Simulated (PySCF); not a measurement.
# C₅H₈Si: core binding energies at several levels of theory, part 2 of 4

PySCF 2.14.0. Atoms count from 0. The steps go on from the part before.

### 4 Core holes by ΔSCF: PBE0, X2C

What the job is given:

```
{"job": {"kind": "xps", "xc": "PBE0"}, "charge": 0, "multiplicity": 1}
C      2.987176    -0.601908    -0.307614
C      1.826061    -0.276922    -0.441570
C      0.444150     0.110328    -0.573663
C     -0.663309    -0.924762    -0.203474
C     -1.796469     0.020922     0.266431
Si    -0.444345     1.292014     0.645367
H      4.015008    -0.889997    -0.193508
H      0.252270     0.497835    -1.590890
H     -0.307133    -1.540738     0.637606
H     -0.925409    -1.613817    -1.023040
H     -2.422971     0.351095    -0.577703
H     -2.452683    -0.366159     1.057373
H      0.098948     1.199610     2.032833
H     -0.618546     2.727507     0.264054
```

With the program's defaults for keys left out, this is: delta-SCF UKS PBE0, pcX-2 on the ionised atom, pcseg-1 elsewhere, spin-free X2C.

Log:

```text
ground state, core basis on atom 0 (C), 159 functions
  cycle   1  E = -484.93311380  |g| = 3.97e-01
  cycle   2  E = -484.93092119  |g| = 4.01e-01
  cycle   3  E = -484.97534076  |g| = 5.46e-02
  cycle   4  E = -484.97569865  |g| = 4.11e-02
  cycle   5  E = -484.97609163  |g| = 1.21e-02
  cycle   6  E = -484.97612638  |g| = 2.81e-03
  cycle   7  E = -484.97612994  |g| = 3.24e-04
  E(ground) = -484.97594546 Eh
hole in C 1s of atom 0
  cycle   1  E = -473.76832007  |g| = 1.51e+00
  cycle   2  E = -472.83094635  |g| = 1.89e+00
  cycle   3  E = -474.21579414  |g| = 4.93e-01
  cycle   4  E = -474.30710704  |g| = 2.58e-01
  cycle   5  E = -474.34133085  |g| = 4.98e-02
  cycle   6  E = -474.34273303  |g| = 2.19e-02
  cycle   7  E = -474.34299682  |g| = 6.55e-03
  cycle   8  E = -474.34307569  |g| = 3.89e-03
  cycle   9  E = -474.34312109  |g| = 2.34e-03
  cycle  10  E = -474.34313554  |g| = 9.14e-04
  cycle  11  E = -474.34313555  |g| = 1.95e-04
  E(ion) = -474.34297014 Eh   <S^2> = 0.7905   hole on atom = 1.000   binding energy = 289.338 eV
ground state, core basis on atom 1 (C), 159 functions
  cycle   1  E = -484.97675227  |g| = 6.16e-02
  cycle   2  E = -484.97630223  |g| = 4.80e-02
  cycle   3  E = -484.97636404  |g| = 4.51e-02
  cycle   4  E = -484.97687402  |g| = 2.36e-03
  cycle   5  E = -484.97687746  |g| = 2.09e-04
  E(ground) = -484.97667604 Eh
hole in C 1s of atom 1
  cycle   1  E = -473.75480486  |g| = 1.52e+00
  cycle   2  E = -472.97143540  |g| = 1.88e+00
  cycle   3  E = -474.11663249  |g| = 6.67e-01
  cycle   4  E = -474.27224459  |g| = 2.81e-01
  cycle   5  E = -474.31330926  |g| = 7.16e-02
  cycle   6  E = -474.31620620  |g| = 1.70e-02
  cycle   7  E = -474.31647649  |g| = 7.19e-03
  cycle   8  E = -474.31660672  |g| = 4.80e-03
  cycle   9  E = -474.31670360  |g| = 2.91e-03
  cycle  10  E = -474.31673155  |g| = 8.49e-04
  cycle  11  E = -474.31673254  |g| = 2.73e-04
  E(ion) = -474.31654656 Eh   <S^2> = 0.8070   hole on atom = 1.000   binding energy = 290.077 eV
ground state, core basis on atom 2 (C), 159 functions
  cycle   1  E = -484.97471775  |g| = 5.94e-02
  cycle   2  E = -484.97469070  |g| = 2.09e-02
  cycle   3  E = -484.97470820  |g| = 1.91e-02
  cycle   4  E = -484.97479424  |g| = 1.97e-03
  cycle   5  E = -484.97479545  |g| = 5.13e-04
  cycle   6  E = -484.97479642  |g| = 1.17e-04
  E(ground) = -484.97451195 Eh
hole in C 1s of atom 2
  cycle   1  E = -473.73247980  |g| = 1.53e+00
  cycle   2  E = -473.02180818  |g| = 1.84e+00
  cycle   3  E = -474.18459644  |g| = 5.01e-01
  cycle   4  E = -474.22916689  |g| = 3.92e-01
  cycle   5  E = -474.30676554  |g| = 4.48e-02
  cycle   6  E = -474.30763147  |g| = 1.16e-02
  cycle   7  E = -474.30771200  |g| = 2.35e-03
  cycle   8  E = -474.30771644  |g| = 1.44e-03
  cycle   9  E = -474.30771935  |g| = 6.43e-04
  cycle  10  E = -474.30771947  |g| = 2.27e-04
  E(ion) = -474.30747373 Eh   <S^2> = 0.7641   hole on atom = 1.000   binding energy = 290.265 eV
ground state, core basis on atom 3 (C), 159 functions
  cycle   1  E = -484.97401473  |g| = 6.06e-02
  cycle   2  E = -484.97395746  |g| = 2.60e-02
  cycle   3  E = -484.97396435  |g| = 2.52e-02
  cycle   4  E = -484.97410424  |g| = 8.34e-03
  cycle   5  E = -484.97412310  |g| = 4.80e-04
  E(ground) = -484.97393752 Eh
hole in C 1s of atom 3
  cycle   1  E = -473.73424567  |g| = 1.52e+00
  cycle   2  E = -473.03912614  |g| = 1.84e+00
  cycle   3  E = -474.23610574  |g| = 3.73e-01
  cycle   4  E = -474.24629444  |g| = 3.29e-01
  cycle   5  E = -474.30136847  |g| = 6.40e-02
  cycle   6  E = -474.30331075  |g| = 1.51e-02
  cycle   7  E = -474.30343078  |g| = 3.15e-03
  cycle   8  E = -474.30343997  |g| = 1.60e-03
  cycle   9  E = -474.30344165  |g| = 6.85e-04
  cycle  10  E = -474.30344305  |g| = 1.82e-04
  E(ion) = -474.30326516 Eh   <S^2> = 0.7654   hole on atom = 1.000   binding energy = 290.364 eV
ground state, core basis on atom 4 (C), 159 functions
  cycle   1  E = -484.97390611  |g| = 5.86e-02
  cycle   2  E = -484.97389203  |g| = 1.66e-02
  cycle   3  E = -484.97389445  |g| = 1.63e-02
  cycle   4  E = -484.97395866  |g| = 5.57e-04
  cycle   5  E = -484.97395888  |g| = 3.36e-04
  E(ground) = -484.97378203 Eh
hole in C 1s of atom 4
  cycle   1  E = -473.75505700  |g| = 1.52e+00
  cycle   2  E = -473.25893433  |g| = 1.70e+00
  cycle   3  E = -474.29593607  |g| = 2.67e-01
  cycle   4  E = -474.32231079  |g| = 1.01e-01
  cycle   5  E = -474.32586735  |g| = 6.31e-02
  cycle   6  E = -474.32782084  |g| = 1.16e-02
  cycle   7  E = -474.32789966  |g| = 2.42e-03
  cycle   8  E = -474.32790550  |g| = 1.28e-03
  cycle   9  E = -474.32790637  |g| = 5.46e-04
  cycle  10  E = -474.32790734  |g| = 9.62e-05
  E(ion) = -474.32774369 Eh   <S^2> = 0.7642   hole on atom = 1.000   binding energy = 289.693 eV
ground state, core basis on atom 5 (Si), 170 functions
  cycle   1  E = -485.03980302  |g| = 2.08e-01
  cycle   2  E = -485.03983832  |g| = 3.00e-02
  cycle   3  E = -485.03979410  |g| = 2.82e-02
  cycle   4  E = -485.03995218  |g| = 9.55e-03
  cycle   5  E = -485.03997385  |g| = 2.37e-03
  cycle   6  E = -485.03997451  |g| = 2.66e-04
  E(ground) = -485.03984721 Eh
hole in Si 1s of atom 5
  cycle   1  E = -416.18054697  |g| = 4.39e+00
  cycle   2  E = -416.36620347  |g| = 2.01e+00
  cycle   3  E = -416.89195117  |g| = 7.93e-01
  cycle   4  E = -417.17787689  |g| = 4.03e-01
  cycle   5  E = -417.24027006  |g| = 2.34e-01
  cycle   6  E = -417.26884124  |g| = 1.91e-02
  cycle   7  E = -417.26902606  |g| = 7.76e-03
  cycle   8  E = -417.26905868  |g| = 2.00e-03
  cycle   9  E = -417.26906117  |g| = 5.94e-04
  cycle  10  E = -417.26906146  |g| = 2.20e-04
  E(ion) = -417.26889510 Eh   <S^2> = 0.7522   hole on atom = 1.000   binding energy = 1844.142 eV
hole in Si 2p of atom 5
  cycle   1  E = -480.79094788  |g| = 1.23e+00
  cycle   2  E = -480.70089202  |g| = 1.05e+00
  cycle   3  E = -481.07677882  |g| = 2.93e-01
  cycle   4  E = -481.11311474  |g| = 1.74e-01
  cycle   5  E = -481.12609932  |g| = 6.76e-02
  cycle   6  E = -481.12854821  |g| = 9.12e-03
  cycle   7  E = -481.12859552  |g| = 2.46e-03
  cycle   8  E = -481.12859980  |g| = 1.06e-03
  cycle   9  E = -481.12860103  |g| = 4.18e-04
  E(ion) = -481.12842121 Eh   <S^2> = 0.7548   hole on atom = 1.002   binding energy = 106.435 eV
  2p3/2 = 106.215 eV   2p1/2 = 106.831 eV
```

Wall time 1.9 min (1 thread of Arm Neoverse N1, shared host); peak memory 0.73 GiB.

Binding energies by hole, beside the orbital energy of the ground state; the difference holds orbital relaxation and, for a density functional, its self-interaction error:

```
       hole  stands for                                       environment  ΔSCF (eV; 2p as the shell's mean)  −ε (eV)   ⟨S²⟩
  C1s on C0          C0                            terminal alkyne carbon                             289.34    278.0  0.791
  C1s on C1          C1                                     alkyne carbon                             290.08    278.4  0.807
  C1s on C2          C2                   propargylic sp3 CH bonded to Si                             290.26    278.9  0.764
  C1s on C3          C3                                 sp3 CH2 in a ring                             290.36    278.9  0.765
  C1s on C4          C4                              sp3 CH2 bonded to Si                             289.69    278.3  0.764
Si1s on Si5         Si5  silicon bonded to 2 C, 2 H, in a 4-membered ring                            1844.14   1806.7  0.752
Si2p on Si5         Si5  silicon bonded to 2 C, 2 H, in a 4-membered ring                             106.42     99.6  0.755
```

With the spin-orbit splitting: Si5 2p3/2 106.22, 2p1/2 106.83 eV. The table gives each 2p level as the mean over the whole 2p shell (two parts 2p3/2, one part 2p1/2), which differs a little from the single hole in the log.

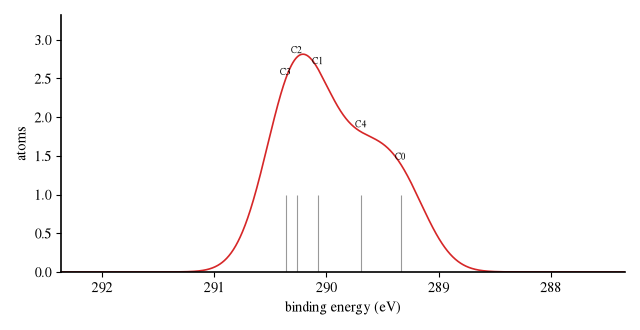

The C1s photoelectron lines, weighted by the number of atoms. Lines are broadened to a width of 0.60 eV (Gaussian).

### 5 Core holes by ΔSCF: PBE, X2C

Settings changed since step 4:

```diff
@@ -1,2 +1,2 @@
-{"job": {"kind": "xps", "xc": "PBE0"}, "charge": 0, "multiplicity": 1}
+{"job": {"kind": "xps", "xc": "PBE"}, "charge": 0, "multiplicity": 1}
 C      2.987176    -0.601908    -0.307614
```

With the program's defaults for keys left out, this is: delta-SCF UKS PBE, pcX-2 on the ionised atom, pcseg-1 elsewhere, spin-free X2C.

Log:

```text
ground state, core basis on atom 0 (C), 159 functions
  cycle   1  E = -484.83553669  |g| = 5.68e-01
  cycle   2  E = -484.70607795  |g| = 8.63e-01
  cycle   3  E = -484.92397377  |g| = 1.03e-01
  cycle   4  E = -484.92667726  |g| = 4.45e-02
  cycle   5  E = -484.92712984  |g| = 1.91e-02
  cycle   6  E = -484.92719512  |g| = 1.22e-02
  cycle   7  E = -484.92723431  |g| = 1.39e-03
  cycle   8  E = -484.92723332  |g| = 3.45e-04
  E(ground) = -484.92698582 Eh
hole in C 1s of atom 0
  cycle   1  E = -473.73385042  |g| = 1.52e+00
  cycle   2  E = -470.32959476  |g| = 2.64e+00
  cycle   3  E = -473.88751590  |g| = 8.34e-01
  cycle   4  E = -474.09436977  |g| = 6.83e-01
  cycle   5  E = -474.25244220  |g| = 3.39e-01
  cycle   6  E = -474.30541247  |g| = 8.59e-02
  cycle   7  E = -474.30983744  |g| = 1.68e-02
  cycle   8  E = -474.30997824  |g| = 7.37e-03
  cycle   9  E = -474.31001559  |g| = 1.88e-03
  cycle  10  E = -474.31001785  |g| = 1.10e-03
  cycle  11  E = -474.31001903  |g| = 4.10e-04
  E(ion) = -474.30979282 Eh   <S^2> = 0.7754   hole on atom = 1.000   binding energy = 288.909 eV
ground state, core basis on atom 1 (C), 159 functions
  cycle   1  E = -484.92754448  |g| = 7.70e-02
  cycle   2  E = -484.92586013  |g| = 8.60e-02
  cycle   3  E = -484.92586335  |g| = 8.54e-02
  cycle   4  E = -484.92771000  |g| = 1.04e-02
  cycle   5  E = -484.92774124  |g| = 9.59e-04
  cycle   6  E = -484.92774257  |g| = 3.03e-04
  E(ground) = -484.92747289 Eh
hole in C 1s of atom 1
  cycle   1  E = -473.72122300  |g| = 1.53e+00
  cycle   2  E = -470.17173642  |g| = 2.76e+00
  cycle   3  E = -473.81027170  |g| = 8.24e-01
  cycle   4  E = -473.87975708  |g| = 9.04e-01
  cycle   5  E = -474.23683993  |g| = 3.06e-01
  cycle   6  E = -474.27327698  |g| = 1.42e-01
  cycle   7  E = -474.28422194  |g| = 3.02e-02
  cycle   8  E = -474.28470308  |g| = 7.80e-03
  cycle   9  E = -474.28474962  |g| = 2.36e-03
  cycle  10  E = -474.28475832  |g| = 1.99e-03
  cycle  11  E = -474.28476201  |g| = 6.46e-04
  cycle  12  E = -474.28476376  |g| = 2.47e-04
  E(ion) = -474.28451191 Eh   <S^2> = 0.7809   hole on atom = 1.000   binding energy = 289.610 eV
ground state, core basis on atom 2 (C), 159 functions
  cycle   1  E = -484.92509908  |g| = 7.37e-02
  cycle   2  E = -484.92492070  |g| = 3.33e-02
  cycle   3  E = -484.92482843  |g| = 3.85e-02
  cycle   4  E = -484.92518869  |g| = 6.30e-03
  cycle   5  E = -484.92519389  |g| = 1.43e-03
  cycle   6  E = -484.92519618  |g| = 2.91e-04
  E(ground) = -484.92482179 Eh
hole in C 1s of atom 2
  cycle   1  E = -473.69465133  |g| = 1.54e+00
  cycle   2  E = -472.11053549  |g| = 2.35e+00
  cycle   3  E = -473.95506778  |g| = 7.80e-01
  cycle   4  E = -474.01861647  |g| = 6.80e-01
  cycle   5  E = -474.26615326  |g| = 1.03e-01
  cycle   6  E = -474.27053747  |g| = 3.53e-02
  cycle   7  E = -474.27122934  |g| = 7.70e-03
  cycle   8  E = -474.27125263  |g| = 3.57e-03
  cycle   9  E = -474.27125966  |g| = 6.96e-04
  cycle  10  E = -474.27125899  |g| = 2.59e-04
  E(ion) = -474.27094123 Eh   <S^2> = 0.7614   hole on atom = 1.000   binding energy = 289.907 eV
ground state, core basis on atom 3 (C), 159 functions
  cycle   1  E = -484.92452775  |g| = 7.47e-02
  cycle   2  E = -484.92429561  |g| = 3.81e-02
  cycle   3  E = -484.92416922  |g| = 4.41e-02
  cycle   4  E = -484.92456727  |g| = 1.80e-02
  cycle   5  E = -484.92465510  |g| = 1.28e-03
  cycle   6  E = -484.92465415  |g| = 4.08e-04
  E(ground) = -484.92440912 Eh
hole in C 1s of atom 3
  cycle   1  E = -473.69733046  |g| = 1.53e+00
  cycle   2  E = -471.77222344  |g| = 2.50e+00
  cycle   3  E = -474.05258004  |g| = 6.32e-01
  cycle   4  E = -473.96501409  |g| = 7.28e-01
  cycle   5  E = -474.24419025  |g| = 2.11e-01
  cycle   6  E = -474.26597546  |g| = 5.55e-02
  cycle   7  E = -474.26738445  |g| = 1.51e-02
  cycle   8  E = -474.26748429  |g| = 5.02e-03
  cycle   9  E = -474.26749890  |g| = 1.05e-03
  cycle  10  E = -474.26750004  |g| = 3.36e-04
  E(ion) = -474.26726956 Eh   <S^2> = 0.7623   hole on atom = 1.000   binding energy = 289.996 eV
ground state, core basis on atom 4 (C), 159 functions
  cycle   1  E = -484.92456788  |g| = 7.27e-02
  cycle   2  E = -484.92447977  |g| = 2.51e-02
  cycle   3  E = -484.92435693  |g| = 3.31e-02
  cycle   4  E = -484.92462942  |g| = 1.71e-03
  cycle   5  E = -484.92462894  |g| = 7.31e-04
  cycle   6  E = -484.92463012  |g| = 2.94e-04
  E(ground) = -484.92439021 Eh
hole in C 1s of atom 4
  cycle   1  E = -473.71688167  |g| = 1.53e+00
  cycle   2  E = -468.61796535  |g| = 3.23e+00
  cycle   3  E = -473.91545674  |g| = 7.40e-01
  cycle   4  E = -474.13396219  |g| = 5.05e-01
  cycle   5  E = -474.21754896  |g| = 3.71e-01
  cycle   6  E = -474.28149478  |g| = 1.36e-01
  cycle   7  E = -474.29047979  |g| = 3.36e-02
  cycle   8  E = -474.29101293  |g| = 8.91e-03
  cycle   9  E = -474.29105585  |g| = 1.69e-03
  cycle  10  E = -474.29105837  |g| = 7.26e-04
  cycle  11  E = -474.29105963  |g| = 2.31e-04
  E(ion) = -474.29083761 Eh   <S^2> = 0.7615   hole on atom = 1.000   binding energy = 289.354 eV
ground state, core basis on atom 5 (Si), 170 functions
  cycle   1  E = -484.99150009  |g| = 2.67e-01
  cycle   2  E = -484.99147134  |g| = 4.55e-02
  cycle   3  E = -484.99121574  |g| = 4.81e-02
  cycle   4  E = -484.99158383  |g| = 2.44e-02
  cycle   5  E = -484.99172499  |g| = 7.00e-03
  cycle   6  E = -484.99173675  |g| = 1.06e-03
  cycle   7  E = -484.99173829  |g| = 1.71e-04
  E(ground) = -484.99156861 Eh
hole in Si 1s of atom 5
  cycle   1  E = -416.16563045  |g| = 4.42e+00
  cycle   2  E = -413.68128710  |g| = 3.04e+00
  cycle   3  E = -402.83605847  |g| = 3.53e+00
  cycle   4  E = -417.06236750  |g| = 5.64e-01
  cycle   5  E = -416.91863678  |g| = 7.87e-01
  cycle   6  E = -417.21413753  |g| = 3.07e-01
  cycle   7  E = -417.25709765  |g| = 1.02e-01
  cycle   8  E = -417.26272427  |g| = 2.67e-02
  cycle   9  E = -417.26312773  |g| = 6.94e-03
  cycle  10  E = -417.26315100  |g| = 2.27e-03
  cycle  11  E = -417.26315382  |g| = 4.84e-04
  E(ion) = -417.26292996 Eh   <S^2> = 0.7517   hole on atom = 1.000   binding energy = 1842.990 eV
hole in Si 2p of atom 5
  cycle   1  E = -480.75175250  |g| = 1.24e+00
  cycle   2  E = -479.06491156  |g| = 1.89e+00
  cycle   3  E = -480.70860351  |g| = 7.68e-01
  cycle   4  E = -481.03528476  |g| = 3.32e-01
  cycle   5  E = -481.00589666  |g| = 4.02e-01
  cycle   6  E = -481.09041566  |g| = 5.96e-02
  cycle   7  E = -481.09231995  |g| = 1.90e-02
  cycle   8  E = -481.09252152  |g| = 4.58e-03
  cycle   9  E = -481.09253258  |g| = 1.46e-03
  cycle  10  E = -481.09253414  |g| = 4.27e-04
  E(ion) = -481.09229160 Eh   <S^2> = 0.7529   hole on atom = 1.002   binding energy = 106.105 eV
  2p3/2 = 105.878 eV   2p1/2 = 106.501 eV
```

It took 63 s on 1 thread of Arm Neoverse N1, shared host; peak memory 0.65 GiB.

Binding energies by hole, beside the orbital energy of the ground state; the difference holds orbital relaxation and, for a density functional, its self-interaction error:

```
       hole  stands for                                       environment  ΔSCF (eV; 2p as the shell's mean)  −ε (eV)   ⟨S²⟩
  C1s on C0          C0                            terminal alkyne carbon                             288.91    268.7  0.775
  C1s on C1          C1                                     alkyne carbon                             289.61    269.0  0.781
  C1s on C2          C2                   propargylic sp3 CH bonded to Si                             289.91    269.7  0.761
  C1s on C3          C3                                 sp3 CH2 in a ring                             290.00    269.6  0.762
  C1s on C4          C4                              sp3 CH2 bonded to Si                             289.35    269.1  0.761
Si1s on Si5         Si5  silicon bonded to 2 C, 2 H, in a 4-membered ring                            1842.99   1783.5  0.752
Si2p on Si5         Si5  silicon bonded to 2 C, 2 H, in a 4-membered ring                             106.09     94.1  0.753
```

With the spin-orbit splitting: Si5 2p3/2 105.88, 2p1/2 106.50 eV. The table gives each 2p level as the mean over the whole 2p shell (two parts 2p3/2, one part 2p1/2), which differs a little from the single hole in the log.

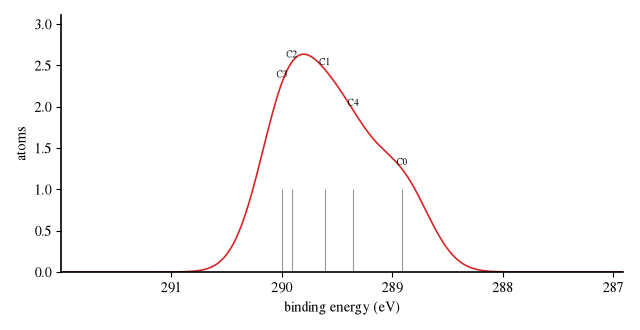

The C1s photoelectron lines, weighted by the number of atoms. Lines are broadened to a width of 0.60 eV (Gaussian).

[end of part 2 of 4]
